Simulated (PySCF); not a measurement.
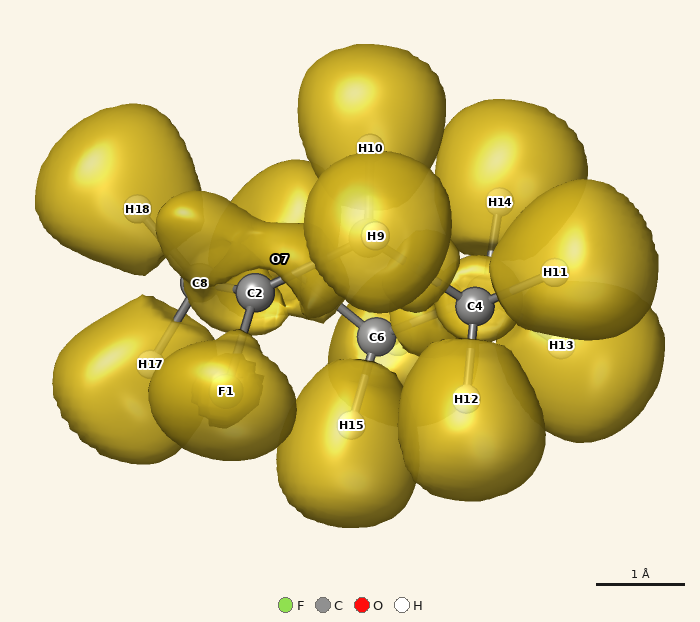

The picture shows: C6H10FO (SMILES F[C]1CCCCOC1) (doublet). Isosurface of the ELF at 0.75 (yellow), seen from one side. Core shells and regions of very low density are left out.

Geometry: GFN2-xTB.

All numbers below come from PySCF 2.14.0, density-fitted response routines, UKS B3LYP, pcH-1 on C F H O, non-relativistic, mean-field spin-orbit, GIAO.

```json
{"atom": "F", "x (Å)": "1.6849", "y (Å)": "1.3510", "z (Å)": "1.3424"}
{"atom": "C", "x (Å)": "1.0184", "y (Å)": "1.1908", "z (Å)": "0.1623"}
{"atom": "C", "x (Å)": "1.3837", "y (Å)": "-0.0101", "z (Å)": "-0.6139"}
{"atom": "C", "x (Å)": "0.7635", "y (Å)": "-1.3002", "z (Å)": "-0.0258"}
{"atom": "C", "x (Å)": "-0.7457", "y (Å)": "-1.3565", "z (Å)": "-0.2337"}
{"atom": "C", "x (Å)": "-1.5006", "y (Å)": "-0.1747", "z (Å)": "0.3875"}
{"atom": "O", "x (Å)": "-1.3505", "y (Å)": "1.0268", "z (Å)": "-0.3426"}
{"atom": "C", "x (Å)": "-0.3004", "y (Å)": "1.8693", "z (Å)": "0.0879"}
{"atom": "H", "x (Å)": "2.4712", "y (Å)": "-0.1161", "z (Å)": "-0.6108"}
{"atom": "H", "x (Å)": "1.0359", "y (Å)": "0.1167", "z (Å)": "-1.6401"}
{"atom": "H", "x (Å)": "1.2241", "y (Å)": "-2.1609", "z (Å)": "-0.5139"}
{"atom": "H", "x (Å)": "0.9962", "y (Å)": "-1.3497", "z (Å)": "1.0401"}
{"atom": "H", "x (Å)": "-1.1337", "y (Å)": "-2.2769", "z (Å)": "0.2073"}
{"atom": "H", "x (Å)": "-0.9668", "y (Å)": "-1.3705", "z (Å)": "-1.3029"}
{"atom": "H", "x (Å)": "-1.1915", "y (Å)": "-0.0320", "z (Å)": "1.4312"}
{"atom": "H", "x (Å)": "-2.5739", "y (Å)": "-0.3896", "z (Å)": "0.3686"}
{"atom": "H", "x (Å)": "-0.5265", "y (Å)": "2.3056", "z (Å)": "1.0748"}
{"atom": "H", "x (Å)": "-0.2970", "y (Å)": "2.6835", "z (Å)": "-0.6500"}
```

> What do the ELF domains correspond to?

The surface consists of three regions between bonded C–C atoms (shared pairs), ten regions around hydrogen nuclei, one region on C in which the atom's valence shell and bonds are merged, one region on F in which the atom's valence shell and bonds are merged and one region on O in which the atom's valence shell and bonds are merged.

Values along some short contacts:
C–F (1.36 Å): the ELF peaks at about 0.85 between the atoms (a polar covalent bond). C–O (1.41 Å): the ELF peaks at about 0.90 between the atoms: a polar covalent bond.

The PySCF run behind this (18 atoms in its input) took 82 s of wall time on one thread of Arm Neoverse V2, with a peak memory of 0.93 GiB. The host was shared with other jobs.
